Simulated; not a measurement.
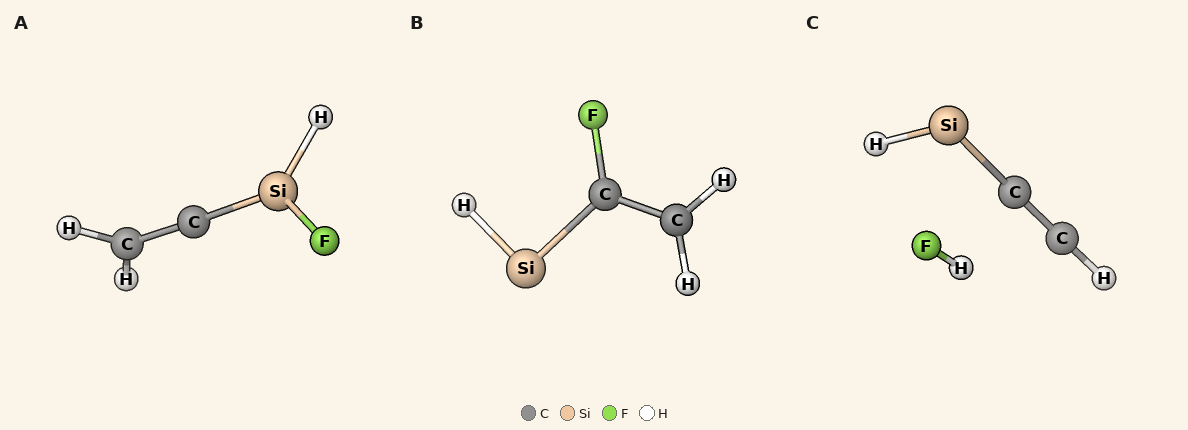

3 stationary structures of one formula. Geometries: PBE0-D4/def2-TZVP. Electronic energies: PBE-D4/def2-TZVPP, without zero-point energy. No frequency run is at hand to confirm each as a minimum. Each is one conformer, not always the lowest.

Which structure is the most stable?

Answer. A is lowest (Cs); B lies 1.471 eV above it (Cs), C lies 2.104 eV above it (C1).

Cost: 3 timed runs behind this (PBE-D4/def2-TZVPP; inputs of 7 atoms) needed 1.8 to 1.9 s of wall time each, on 2 threads of Arm Neoverse V1. The hosts were shared with other jobs. The program was a development build.
